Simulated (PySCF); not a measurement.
# NMR shielding calculation of C₇H₁₄N₂

- system: C₇H₁₄N₂
- method: GIAO KT2/cc-pVDZ NMR shielding, non-relativistic, gas phase (PySCF 2.14.0)

The geometry comes from this level: GFN2-xTB. Figures and captions count atoms from 1; the log counts them from 0 in places.

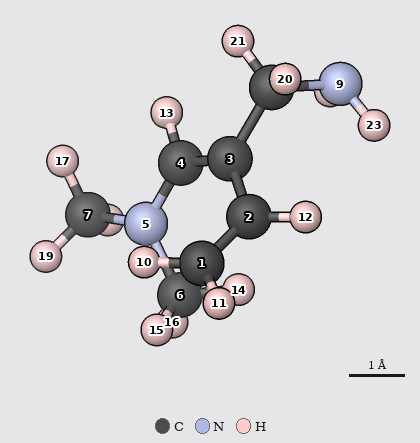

Fig. 1: The structure as given in the input (ball-and-stick view, seen at a tilt; atoms are numbered from 1 in the order of the input). Bond lengths as drawn: C–C 1.33 to 1.52 Å, C–H 1.08 to 1.10 Å, C–N 1.37 to 1.46 Å and H–N 1.02 Å.

The input:
```
{"job": {"xc": "KT2", "basis": "cc-pVDZ", "grid": 3, "kind": "nmr", "pop": false}, "charge": 0, "multiplicity": 1}
C     -0.606213     2.283392    -0.645054
C     -1.088513     1.077435    -0.932077
C     -1.024069    -0.083646    -0.059618
C      0.013476    -0.452086     0.718282
N      1.291372     0.040135     0.727247
C      1.903653     0.569287    -0.462762
C      2.198861    -0.372378     1.765188
C     -2.258334    -0.966292    -0.067199
N     -2.230884    -2.017273    -1.081917
H     -0.094638     2.479356     0.281272
H     -0.730457     3.117154    -1.314926
H     -1.668990     0.948729    -1.840820
H     -0.147980    -1.260185     1.425768
H      1.340126     0.258201    -1.341940
H      1.935323     1.664140    -0.455003
H      2.925132     0.192096    -0.546463
H      1.641767    -0.669151     2.651116
H      2.832690    -1.212940     1.449787
H      2.849440     0.462753     2.034434
H     -3.151966    -0.364135    -0.250319
H     -2.371871    -1.459770     0.902138
H     -1.415269    -2.606305    -0.942480
H     -2.147409    -1.601532    -2.004577
```

The first line tells a small driver script what to run in PySCF; the rest is the geometry in Å.

Hardware: 1 CPU thread, shared host.

Launch command:
```bash
OMP_NUM_THREADS=1 python <driver script> task.json out
```

Output:
```
coarse grid: 18408 points
cycle   1  E = -391.0928366421  dE =  9.757e-01  |g| = 6.344e-01  |ddm| = 9.103e+00
cycle   2  E = -390.9336250644  dE =  1.592e-01  |g| = 9.890e-01  |ddm| = 3.175e+00
cycle   3  E = -391.1894913749  dE = -2.559e-01  |g| = 2.665e-01  |ddm| = 1.973e+00
cycle   4  E = -391.2089840650  dE = -1.949e-02  |g| = 7.117e-02  |ddm| = 5.118e-01
cycle   5  E = -391.2101226294  dE = -1.139e-03  |g| = 2.810e-02  |ddm| = 1.269e-01
cycle   6  E = -391.2102924197  dE = -1.698e-04  |g| = 7.313e-03  |ddm| = 4.911e-02
cycle   7  E = -391.2103039287  dE = -1.151e-05  |g| = 3.093e-03  |ddm| = 1.501e-02
cycle   8  E = -391.2103064428  dE = -2.514e-06  |g| = 8.566e-04  |ddm| = 5.676e-03
final grid: 263944 points
cycle   9  E = -391.2355803509  dE = -1.864e-04  |g| = 8.035e-03  |ddm| = 1.397e-01
cycle  10  E = -391.2355495995  dE =  3.075e-05  |g| = 1.303e-02  |ddm| = 3.916e-02
cycle  11  E = -391.2355951661  dE = -4.557e-05  |g| = 3.265e-03  |ddm| = 2.522e-02
cycle  12  E = -391.2355982982  dE = -3.132e-06  |g| = 2.983e-04  |ddm| = 5.105e-03
cycle  13  E = -391.2355983144  dE = -1.611e-08  |g| = 1.634e-04  |ddm| = 6.460e-04
cycle  14  E = -391.2355983203  dE = -5.939e-09  |g| = 4.133e-05  |ddm| = 2.672e-04
cycle  15  E = -391.2355983205  dE = -2.128e-10  |g| = 2.716e-05  |ddm| = 9.268e-05
```

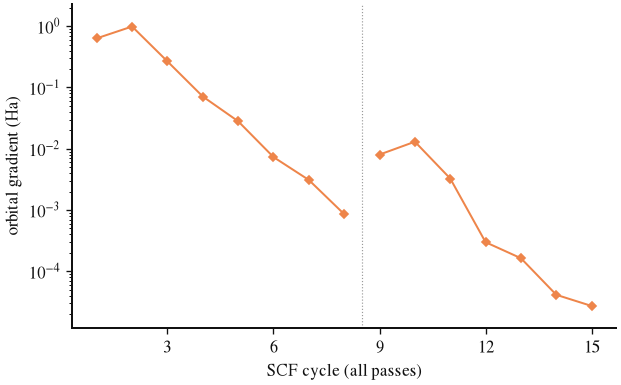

Fig. 2: Convergence of the self-consistent field: orbital gradient against the SCF cycle. The dotted line marks the change from a coarse to the final integration grid. The first 8 cycles use a coarse grid, the final grid takes over at cycle 9, and the field converges after 15 cycles in all.

```
converged SCF energy = -391.2355983205

GIAO shielding tensors (ppm)
atom      isotropic    diamagn.    paramagn.     s11        s22        s33       span
  0 C       95.860     258.049    -162.189     11.347     99.751    176.483    165.136
  1 C       72.541     257.398    -184.857    -23.160     74.874    165.910    189.070
  2 C       85.000     256.292    -171.292     26.144     72.228    156.628    130.484
  3 C       71.943     263.680    -191.738      5.777     92.197    117.854    112.078
  4 N      202.694     319.182    -116.488    156.135    211.997    239.949     83.814
  5 C      152.587     250.813     -98.226    133.920    137.990    185.851     51.931
  6 C      154.063     247.445     -93.381    122.860    141.481    197.849     74.989
  7 C      143.759     250.718    -106.959    125.118    143.827    162.332     37.214
  8 N      213.583     316.281    -102.698    172.325    224.834    243.589     71.264
  9 H       27.224      37.263     -10.039     23.648     26.110     31.914      8.266
 10 H       26.545      29.978      -3.433     23.942     26.399     29.294      5.352
 11 H       25.262      33.439      -8.178     23.032     24.448     28.306      5.274
 12 H       25.766      37.545     -11.779     22.260     24.362     30.678      8.418
 13 H       29.331      35.618      -6.288     24.891     28.424     34.677      9.785
 14 H       28.605      33.226      -4.621     25.519     27.095     33.200      7.681
 15 H       29.094      31.259      -2.165     25.483     27.849     33.951      8.468
 16 H       29.003      31.220      -2.217     25.081     27.430     34.498      9.417
 17 H       28.620      30.130      -1.510     24.870     26.029     34.961     10.091
 18 H       28.923      29.207      -0.284     24.737     26.750     35.281     10.543
 19 H       28.322      29.818      -1.497     24.157     28.535     32.273      8.117
 20 H       28.515      31.753      -3.238     23.882     29.042     32.622      8.739
 21 H       32.222      34.877      -2.655     27.225     30.989     38.453     11.227
 22 H       30.602      33.655      -3.054     25.089     29.742     36.974     11.884
```

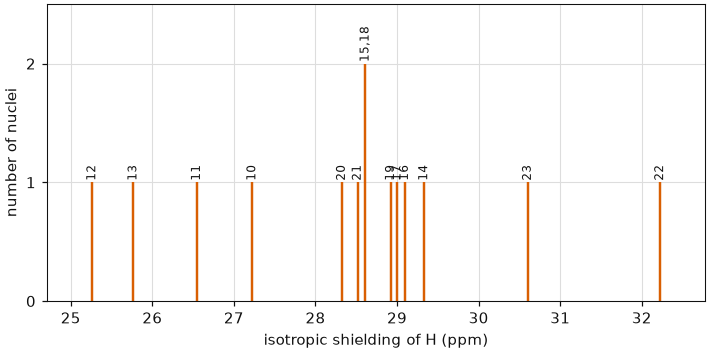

Fig. 3: Isotropic shieldings of the hydrogen nuclei in this fixed geometry, labelled by atom number; shielding grows to the right, so chemical shift grows to the left. The least shielded is H12 (25.3 ppm), the most shielded H22 (32.2 ppm).

Key numbers:

- outcome: converged
- total energy: −391.235598 hartree
- HOMO: −4.01 eV
- LUMO: −0.83 eV
- dipole moment: 2.78 D
- isotropic shielding, C: 71.9 to 154.1 ppm
- isotropic shielding, N: 202.7 to 213.6 ppm
- isotropic shielding, H: 25.3 to 32.2 ppm
- wall time: 89 s
- peak memory: 0.73 GiB

Hardware: one thread of Intel Xeon Platinum 8259CL. The machine was shared with other jobs.
